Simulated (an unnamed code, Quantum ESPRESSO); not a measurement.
# Band line-up of the CuI/InP(110) superlattice, 5 + 5 layers, a = 5.9 Å, part 5 of 8

How do the band edges meet in the CuI/InP(110) superlattice, 5 + 5 layers, a = 5.9 Å?

Quantum ESPRESSO 7.5; plane-wave DFT, LDA, GBRV ultrasoft pseudopotentials; cross-check by the unnamed code with PAW datasets.

So far. Step 3 (SCF with pw.x of bulk CuI): The run needed 19 iterations to bring the estimated error under 1e-07 Ry. Step 6 (Planar and running averages of bulk CuI): In a crystal the running mean should be flat; that of average.x keeps a ripple of 0.33 eV. The line-up therefore uses an exact Fourier window on the same potential.

## 8. Bands along a path of bulk InP

The input, b.bands.in:

```
&control
  prefix = 'b.bands'
  outdir = './out'
  pseudo_dir = './pseudo'
  calculation = 'bands'
/
&system
  ibrav = 0
  nat = 4
  ntyp = 2
  ecutwfc = 40
  ecutrho = 200
  occupations = 'smearing'
  smearing = 'fd'
  degauss = 0.002
  nbnd = 26
/
&electrons
  conv_thr = 1e-07
  mixing_beta = 0.5
  electron_maxstep = 120
/
ATOMIC_SPECIES
  In  114.8180  in_lda_v1.4.uspp.F.UPF
  P   30.9738  p_lda_v1.5.uspp.F.UPF
CELL_PARAMETERS angstrom
  5.90000000000000 0.00000000000000 0.00000000000000
  0.00000000000000 4.17193000900063 0.00000000000000
  0.00000000000000 0.00000000000000 4.17193000900063
ATOMIC_POSITIONS crystal
  In  0.000000000000 0.000000000000 0.000000000000
  P   0.250000000000 0.500000000000 0.000000000000
  In  0.500000000000 0.500000000000 0.500000000000
  P   0.750000000000 0.000000000000 0.500000000000
K_POINTS crystal_b
6
  0.0000000000 0.0000000000 0.0000000000 20
  1.0000000000 0.0000000000 0.0000000000 1
  0.0000000000 0.0000000000 0.0000000000 20
  0.5000000000 0.0000000000 0.5000000000 1
  0.0000000000 0.0000000000 0.0000000000 20
  0.0000000000 0.5000000000 0.5000000000 1
```

On the command line:

```bash
> cp -r out/b.save out/b.bands.save
> cp out/b.xml out/b.bands.xml
> OMP_NUM_THREADS=1 mpirun -n 4 pw.x -nk 4 -in b.bands.in > b.bands.out
```

What it wrote:

```text
[banner, memory and clock lines left out]
Program PWSCF v.7.5 starts

          URL

     Atomic positions and unit cell read from directory:
     ./out/b.bands.save/

     Found identity + (  0.5000 -0.5000 -0.5000) symmetry
     This is a supercell, fractional translations are disabled
     Message from routine setup:
     using ibrav=0 with symmetry is DISCOURAGED, use correct ibrav instead

     G-vector sticks info

     bravais-lattice index     =            0
     lattice parameter (alat)  =      11.1494  a.u.
     unit-cell volume          =     692.9831 (a.u.)^3
     number of atoms/cell      =            4
     number of atomic types    =            2
     number of electrons       =        36.00
     number of Kohn-Sham states=           26
     kinetic-energy cutoff     =      40.0000  Ry
     charge density cutoff     =     200.0000  Ry
     Exchange-correlation=  SLA  PZ   NOGX NOGC
                           (   1   1   0   0   0   0   0)

     celldm(1)=  11.149384  celldm(2)=   0.000000  celldm(3)=   0.000000
     celldm(4)=   0.000000  celldm(5)=   0.000000  celldm(6)=   0.000000

     crystal axes: (cart. coord. in units of alat)
               a(1) = (   1.000000   0.000000   0.000000 )
               a(2) = (   0.000000   0.707107   0.000000 )
               a(3) = (   0.000000   0.000000   0.707107 )

     reciprocal axes: (cart. coord. in units 2 pi/alat)
               b(1) = (  1.000000  0.000000  0.000000 )
               b(2) = (  0.000000  1.414214  0.000000 )
               b(3) = (  0.000000  0.000000  1.414214 )

     PseudoPot. # 1 for In read from file:
     ./pseudo/in_lda_v1.4.uspp.F.UPF
     Pseudo is Ultrasoft + core correction, Zval = 13.0
     Generated by new atomic code, or converted to UPF format
     Using radial grid of  889 points,  6 beta functions with:
                l(1) =   0
                l(2) =   0
                l(3) =   1
                l(4) =   1
                l(5) =   2
                l(6) =   2
     Q(r) pseudized with  6 coefficients,  rinner =    1.400   1.400   1.400
                                                       1.400   1.400

     PseudoPot. # 2 for P  read from file:
     ./pseudo/p_lda_v1.5.uspp.F.UPF
     Pseudo is Ultrasoft + core correction, Zval =  5.0
     Generated by new atomic code, or converted to UPF format
     Using radial grid of  903 points,  6 beta functions with:
                l(1) =   0
                l(2) =   0
                l(3) =   1
                l(4) =   1
                l(5) =   2
                l(6) =   2
     Q(r) pseudized with  8 coefficients,  rinner =    1.300   1.300   1.300
                                                       1.300   1.300

     atomic species   valence    mass     pseudopotential
     In               13.00   114.81800     In( 1.00)
     P                 5.00    30.97380     P ( 1.00)

      8 Sym. Ops. (no inversion) found

   Cartesian axes

     site n.     atom                  positions (alat units)
         1        In     tau(   1) = (   0.0000000   0.0000000   0.0000000  )
         2        P      tau(   2) = (   0.2500000   0.3535534   0.0000000  )
         3        In     tau(   3) = (   0.5000000   0.3535534   0.3535534  )
         4        P      tau(   4) = (   0.7500000   0.0000000   0.3535534  )

     number of k points=    63  Fermi-Dirac smearing, width (Ry)=  0.0020
                       cart. coord. in units 2pi/alat
        k(    1) = (   0.0000000   0.0000000   0.0000000), wk =   0.0317460
        k(    2) = (   0.0500000   0.0000000   0.0000000), wk =   0.0317460
        k(    3) = (   0.1000000   0.0000000   0.0000000), wk =   0.0317460
        k(    4) = (   0.1500000   0.0000000   0.0000000), wk =   0.0317460
        k(    5) = (   0.2000000   0.0000000   0.0000000), wk =   0.0317460
        k(    6) = (   0.2500000   0.0000000   0.0000000), wk =   0.0317460
        k(    7) = (   0.3000000   0.0000000   0.0000000), wk =   0.0317460
        k(    8) = (   0.3500000   0.0000000   0.0000000), wk =   0.0317460
        k(    9) = (   0.4000000   0.0000000   0.0000000), wk =   0.0317460
        k(   10) = (   0.4500000   0.0000000   0.0000000), wk =   0.0317460
        k(   11) = (   0.5000000   0.0000000   0.0000000), wk =   0.0317460
        k(   12) = (   0.5500000   0.0000000   0.0000000), wk =   0.0317460
        k(   13) = (   0.6000000   0.0000000   0.0000000), wk =   0.0317460
        k(   14) = (   0.6500000   0.0000000   0.0000000), wk =   0.0317460
        k(   15) = (   0.7000000   0.0000000   0.0000000), wk =   0.0317460
        k(   16) = (   0.7500000   0.0000000   0.0000000), wk =   0.0317460
        k(   17) = (   0.8000000   0.0000000   0.0000000), wk =   0.0317460
        k(   18) = (   0.8500000   0.0000000   0.0000000), wk =   0.0317460
        k(   19) = (   0.9000000   0.0000000   0.0000000), wk =   0.0317460
        k(   20) = (   0.9500000   0.0000000   0.0000000), wk =   0.0317460
        k(   21) = (   1.0000000   0.0000000   0.0000000), wk =   0.0317460
        k(   22) = (   0.0000000   0.0000000   0.0000000), wk =   0.0317460
        k(   23) = (   0.0250000   0.0000000   0.0353553), wk =   0.0317460
        k(   24) = (   0.0500000   0.0000000   0.0707107), wk =   0.0317460
        k(   25) = (   0.0750000   0.0000000   0.1060660), wk =   0.0317460
        k(   26) = (   0.1000000   0.0000000   0.1414214), wk =   0.0317460
        k(   27) = (   0.1250000   0.0000000   0.1767767), wk =   0.0317460
        k(   28) = (   0.1500000   0.0000000   0.2121320), wk =   0.0317460
        k(   29) = (   0.1750000   0.0000000   0.2474874), wk =   0.0317460
        k(   30) = (   0.2000000   0.0000000   0.2828427), wk =   0.0317460
        k(   31) = (   0.2250000   0.0000000   0.3181981), wk =   0.0317460
        k(   32) = (   0.2500000   0.0000000   0.3535534), wk =   0.0317460
        k(   33) = (   0.2750000   0.0000000   0.3889087), wk =   0.0317460
        k(   34) = (   0.3000000   0.0000000   0.4242641), wk =   0.0317460
        k(   35) = (   0.3250000   0.0000000   0.4596194), wk =   0.0317460
        k(   36) = (   0.3500000   0.0000000   0.4949747), wk =   0.0317460
        k(   37) = (   0.3750000   0.0000000   0.5303301), wk =   0.0317460
        k(   38) = (   0.4000000   0.0000000   0.5656854), wk =   0.0317460
        k(   39) = (   0.4250000   0.0000000   0.6010408), wk =   0.0317460
        k(   40) = (   0.4500000   0.0000000   0.6363961), wk =   0.0317460
        k(   41) = (   0.4750000   0.0000000   0.6717514), wk =   0.0317460
        k(   42) = (   0.5000000   0.0000000   0.7071068), wk =   0.0317460
        k(   43) = (   0.0000000   0.0000000   0.0000000), wk =   0.0317460
[...]
12.8778  13.2394

          k = 0.4000 0.0000 0.5657 (  2962 PWs)   bands (ev):

    -7.7466  -7.7346  -7.5975  -7.5974  -7.5932  -7.5886  -7.4814  -7.4773
    -7.4772  -7.4733  -3.5141  -3.2172   0.8373   1.1929   4.9111   5.3465
     5.5860   5.5862   7.7873   8.3656  10.8587  11.2049  11.2050  11.5158
    13.0543  13.3617

          k = 0.4250 0.0000 0.6010 (  2966 PWs)   bands (ev):

    -7.7457  -7.7391  -7.5965  -7.5965  -7.5942  -7.5913  -7.4786  -7.4763
    -7.4762  -7.4738  -3.4103  -3.2357   0.7948   1.0011   5.1337   5.4169
     5.5549   5.5551   7.7622   8.1353  10.9677  11.1942  11.1942  11.3705
    13.1824  13.3994

          k = 0.4500 0.0000 0.6364 (  2962 PWs)   bands (ev):

    -7.7451  -7.7422  -7.5959  -7.5958  -7.5947  -7.5933  -7.4766  -7.4755
    -7.4753  -7.4741  -3.3292  -3.2489   0.7629   0.8569   5.3271   5.4700
     5.5324   5.5326   7.7440   7.9297  11.0721  11.1848  11.1848  11.2637
    13.2654  13.3786

          k = 0.4750 0.0000 0.6718 (  2957 PWs)   bands (ev):

    -7.7449  -7.7442  -7.5954  -7.5954  -7.5949  -7.5945  -7.4755  -7.4750
    -7.4745  -7.4741  -3.2774  -3.2568   0.7431   0.7670   5.4639   5.5032
     5.5188   5.5190   7.7329   7.7832  11.1482  11.1784  11.1785  11.1983
    13.3107  13.3419

          k = 0.5000 0.0000 0.7071 (  2952 PWs)   bands (ev):

    -7.7449  -7.7447  -7.5955  -7.5953  -7.5949  -7.5947  -7.4751  -7.4749
    -7.4742  -7.4741  -3.2595  -3.2595   0.7364   0.7365   5.5143   5.5143
     5.5144   5.5146   7.7291   7.7292  11.1762  11.1762  11.1763  11.1763
    13.3250  13.3250

          k = 0.0000 0.0000 0.0000 (  2935 PWs)   bands (ev):

    -7.8079  -7.6320  -7.6320  -7.6319  -7.5360  -7.5333  -7.5333  -7.4870
    -7.4868  -7.4536  -4.9545  -2.6088   0.6808   4.1805   4.1805   6.4834
     6.4838   6.4838   6.8344   8.1161   8.5992  10.4262  10.4262  10.4263
    14.6254  15.3115

          k = 0.0000 0.0354 0.0354 (  2953 PWs)   bands (ev):

    -7.8072  -7.6333  -7.6314  -7.6314  -7.5370  -7.5344  -7.5325  -7.4871
    -7.4867  -7.4542  -4.9450  -2.6070   0.6839   4.1626   4.1630   6.2535
     6.4584   6.4588   7.0635   8.1579   8.6367  10.3919  10.4593  10.4594
    14.6808  15.2052

          k = 0.0000 0.0707 0.0707 (  2945 PWs)   bands (ev):

    -7.8050  -7.6374  -7.6297  -7.6296  -7.5381  -7.5370  -7.5302  -7.4878
    -7.4861  -7.4552  -4.9166  -2.6016   0.6930   4.1121   4.1131   5.9070
     6.3863   6.3867   7.4057   8.2803   8.7465  10.2944  10.5560  10.5561
    14.8387  14.9694

          k = 0.0000 0.1061 0.1061 (  2941 PWs)   bands (ev):

    -7.8018  -7.6438  -7.6269  -7.6269  -7.5413  -7.5389  -7.5275  -7.4887
    -7.4852  -7.4567  -4.8697  -2.5933   0.7075   4.0371   4.0378   5.5492
     6.2743   6.2747   7.7539   8.4751   8.9211  10.1480  10.7089  10.7090
    14.6705  14.8865

          k = 0.0000 0.1414 0.1414 (  2953 PWs)   bands (ev):

    -7.7979  -7.6525  -7.6230  -7.6230  -7.5472  -7.5397  -7.5244  -7.4904
    -7.4838  -7.4590  -4.8045  -2.5828   0.7262   3.9465   3.9478   5.1894
     6.1319   6.1323   8.0946   8.7315   9.1499   9.9691  10.9088  10.9089
    14.3313  14.4077

          k = 0.0000 0.1768 0.1768 (  2949 PWs)   bands (ev):

    -7.7931  -7.6628  -7.6180  -7.6180  -7.5535  -7.5402  -7.5208  -7.4929
    -7.4821  -7.4616  -4.7216  -2.5710   0.7475   3.8494   3.8548   4.8299
     5.9686   5.9690   8.4190   9.0384   9.4208   9.7726  11.1464  11.1466
    13.9028  13.9664

          k = 0.0000 0.2121 0.2121 (  2947 PWs)   bands (ev):

    -7.7880  -7.6746  -7.6124  -7.6124  -7.5601  -7.5406  -7.5172  -7.4953
    -7.4802  -7.4644  -4.6217  -2.5592   0.7696   3.7557   3.7671   4.4718
     5.7928   5.7931   8.7164   9.3848   9.5709   9.7199  11.4137  11.4138
    13.3909  13.5901

          k = 0.0000 0.2475 0.2475 (  2951 PWs)   bands (ev):

    -7.7832  -7.6875  -7.6060  -7.6060  -7.5663  -7.5408  -7.5136  -7.4984
    -7.4780  -7.4674  -4.5056  -2.5484   0.7903   3.6736   3.6917   4.1154
     5.6113   5.6116   8.9704   9.3755   9.7585  10.0300  11.7042  11.7043
    12.8872  13.2198

          k = 0.0000 0.2828 0.2828 (  2959 PWs)   bands (ev):

    -7.7790  -7.7011  -7.5993  -7.5993  -7.5713  -7.5409  -7.5103  -7.5018
    -7.4758  -7.4703  -4.3742  -2.5398   0.8071   3.6099   3.6342   3.7616
     5.4295   5.4298   9.1098   9.2481  10.1416  10.3244  12.0129  12.0131
    12.4111  12.8822

          k = 0.0000 0.3182 0.3182 (  2955 PWs)   bands (ev):

    -7.7763  -7.7148  -7.5918  -7.5918  -7.5746  -7.5411  -7.5081  -7.5054
    -7.4733  -7.4721  -4.2288  -2.5343   0.8182   3.4110   3.5696   3.5983
     5.2518   5.2521   8.9745   9.3383  10.4893  10.5554  12.0075  12.3362
    12.3364  12.6251

          k = 0.0000 0.3536 0.3536 (  2955 PWs)   bands (ev):

    -7.7754  -7.7285  -7.5841  -7.5840  -7.5759  -7.5412  -7.5091  -7.5073
    -7.4729  -7.4707  -4.0707  -2.5324   0.8221   3.0647   3.5557   3.5861
     5.0815   5.0818   8.8129   9.3926  10.6481  10.6590  11.8192  12.5237
    12.6713  12.6715

          k = 0.0000 0.3889 0.3889 (  2963 PWs)   bands (ev):

    -7.7763  -7.7419  -7.5766  -7.5764  -7.5745  -7.5411  -7.5132  -7.5080
    -7.4721  -7.4681  -3.9016  -2.5343   0.8183   2.7243   3.5695   3.5983
     4.9213   4.9216   8.6647   9.3783  10.4894  10.5553  12.0074  12.6252
    13.0160  13.0161

          k = 0.0000 0.4243 0.4243 (  2951 PWs)   bands (ev):

    -7.7791  -7.7544  -7.5714  -7.5685  -7.5684  -7.5409  -7.5169  -7.5103
    -7.4704  -7.4656  -3.7237  -2.5398   0.8072   2.3921   3.6098   3.6343
     4.7733   4.7736   8.5338   9.3087  10.1417  10.3243  12.4110  12.8823
    13.3684  13.3685

          k = 0.0000 0.4596 0.4596 (  2963 PWs)   bands (ev):

    -7.7832  -7.7661  -7.5664  -7.5612  -7.5611  -7.5408  -7.5209  -7.5135
    -7.4675  -7.4632  -3.5398  -2.5485   0.7903   2.0709   3.6735   3.6918
     4.6392   4.6396   8.4215   9.2037   9.7586  10.0300  12.8871  13.2199
    13.7266  13.7267

          k = 0.0000 0.4950 0.4950 (  2959 PWs)   bands (ev):

    -7.7881  -7.7766  -7.5601  -7.5544  -7.5543  -7.5405  -7.5245  -7.5171
    -7.4646  -7.4607  -3.3538  -2.5592   0.7697   1.7648   3.7555   3.7671
     4.5205   4.5209   8.3282   9.0819   9.3848   9.7199  13.3908  13.5903
    14.0450  14.0882

          k = 0.0000 0.5303 0.5303 (  2969 PWs)   bands (ev):

    -7.7931  -7.7858  -7.5536  -7.5485  -7.5484  -7.5401  -7.5279  -7.5207
    -7.4617  -7.4588  -3.1707  -2.5711   0.7476   1.4792   3.8492   3.8549
     4.4183   4.4187   8.2538   8.9576   9.0385   9.4207  13.9027  13.9666
    14.3419  14.4497

          k = 0.0000 0.5657 0.5657 (  2974 PWs)   bands (ev):

    -7.7979  -7.7935  -7.5472  -7.5433  -7.5432  -7.5396  -7.5308  -7.5243
    -7.4591  -7.4570  -2.9974  -2.5829   0.7263   1.2214   3.9463   3.9479
     4.3335   4.3338   8.1976   8.7316   8.8416   9.1499  14.3314  14.4076
    14.6337  14.8048

          k = 0.0000 0.6010 0.6010 (  2970 PWs)   bands (ev):

    -7.8018  -7.7997  -7.5414  -7.5391  -7.5389  -7.5389  -7.5332  -7.5274
    -7.4569  -7.4558  -2.8430  -2.5934   0.7076   1.0008   4.0371   4.0375
     4.2668   4.2672   8.1582   8.4752   8.7419   8.9210  14.6706  14.8864
    14.8997  15.1422

          k = 0.0000 0.6364 0.6364 (  2970 PWs)   bands (ev):

    -7.8050  -7.8042  -7.5380  -7.5372  -7.5360  -7.5357  -7.5346  -7.5302
    -7.4554  -7.4548  -2.7188  -2.6017   0.6932   0.8292   4.1122   4.1128
     4.2188   4.2191   8.1333   8.2804   8.6650   8.7465  14.9696  15.1169
    15.3088  15.4403

          k = 0.0000 0.6718 0.6718 (  2990 PWs)   bands (ev):

    -7.8072  -7.8071  -7.5370  -7.5357  -7.5348  -7.5342  -7.5338  -7.5325
    -7.4546  -7.4541  -2.6374  -2.6070   0.6841   0.7191   4.1626   4.1627
     4.1898   4.1902   8.1202   8.1580   8.6161   8.6367  15.2055  15.2609
    15.6213  15.6590

          k = 0.0000 0.7071 0.7071 (  2952 PWs)   bands (ev):

    -7.8079  -7.8079  -7.5362  -7.5357  -7.5338  -7.5333  -7.5333  -7.5328
    -7.4539  -7.4535  -2.6088  -2.6088   0.6808   0.6812   4.1802   4.1802
     4.1804   4.1806   8.1162   8.1162   8.5992   8.5993  15.3117  15.3117
    15.7425  15.7426

     XML data file, pseudopotentials, collected wavefunctions

```

Read from the output:

```
valence top, on the run's zero       : 6.484 eV
conduction bottom, on the run's zero : 6.834 eV
gap by band count                    : 0.3506 eV
```

Band numbers count within the set of bands kept for display; the cell holds two formula units, so the X point along 001 folds onto the zone centre. Electronic bands along the path, in eV, zero at the Fermi level, which the smearing puts inside the gap; v1 is the highest filled band, c1 the lowest empty one:

| point | v4 | v3 | v2 | v1 | c1 | c2 | c3 | c4 |
| --- | --- | --- | --- | --- | --- | --- | --- | --- |
| L | -1.16 | -1.16 | -1.16 | -1.16 | 1.05 | 1.05 | 4.50 | 4.50 |
| Γ | -2.50 | -0.19 | -0.19 | -0.19 | 0.16 | 1.44 | 1.92 | 3.75 |
| X | -2.50 | -2.50 | -2.50 | -2.50 | 1.44 | 1.44 | 1.92 | 1.92 |

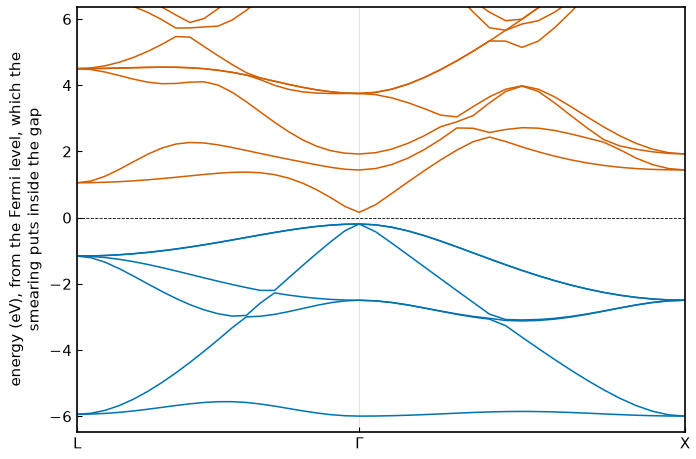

Electronic bands along the path; lines of filled and empty bands in two colours.

## 9. Electrostatic potential of bulk InP

The input, b.pot.in:

```
&inputpp
  prefix = 'b'
  outdir = './out'
  filplot = 'b.pot.dat'
  plot_num = 11
/
```

On the command line:

```bash
> OMP_NUM_THREADS=1 mpirun -n 4 pp.x -in b.pot.in > b.pot.out
```

## 10. Planar and running averages of bulk InP

The input, b.avg.in:

```
1
b.pot.dat
1.0
40
3
7.8838051281
```

On the command line:

```bash
> OMP_NUM_THREADS=1 average.x < b.avg.in > b.avg.out
```

Numbers from this step:

* average.x's running mean over the crystal, on the run's own zero: 2.285 eV
* mean potential by an exact Fourier window over the crystal, on the run's own zero: 2.285 eV

In a crystal the running mean should be flat; that of average.x keeps a ripple of 0.26 eV. The line-up therefore uses an exact Fourier window on the same potential.

(Part 5 of 8 ends here.)

[Logs are printed without paths, hosts, clocks, repeated set-up lines and the standing remarks that a program may print on its own settings, such as how far it seeks lower states.]

[Hosts, paths, dates, database ids (printed as entryN), source tags and the programs' standing remarks are cut or masked in the printed files.]

[Maps of the electrostatic potential energy from the unnamed code leave out the sawtooth potential of an applied field or a dipole correction, so their vacuum need not be flat; planar profiles and work functions include it.]
